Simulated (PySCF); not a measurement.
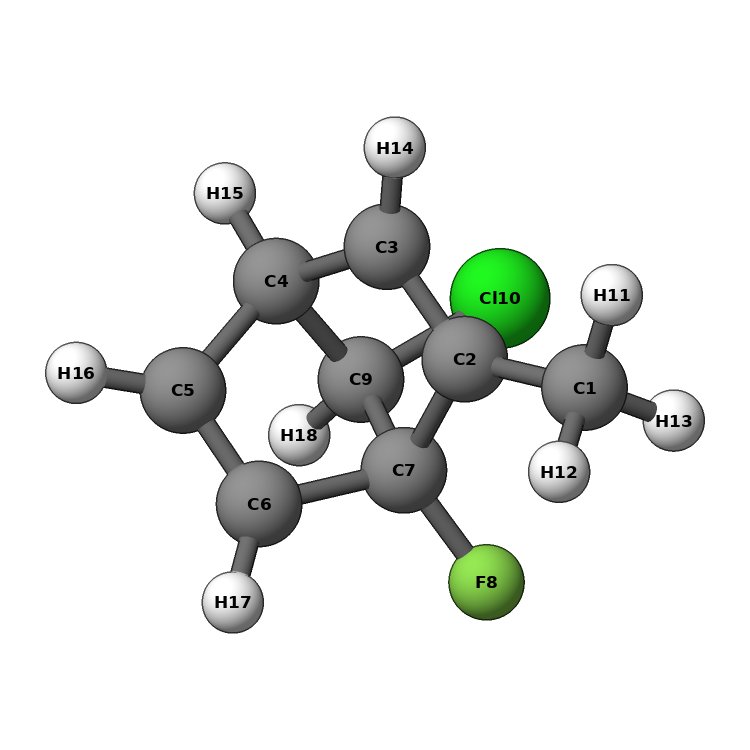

The geometry was computed by an optimisation with GFN2-xTB. No frequency run is at hand to confirm it as a minimum. Properties computed with GIAO PBE0/pcSseg-1 NMR shielding, non-relativistic, gas phase (PySCF 2.14.0). Principal shieldings σ11 ≤ σ22 ≤ σ33, span Ω = σ33 − σ11, skew κ = 3(σiso − σ22)/Ω.

Give the shielding tensors of the F atoms.

```csv
atom,σ11,σ22,σ33,σiso,Ω,κ
F8,369.4,396.1,413.5,393.0,44.1,−0.21
```

Shieldings and span in ppm.

Run time: the PBE0/pcSseg-1 NMR shielding run behind this (18 atoms in its input) took 72 s on one thread (processor not recorded).
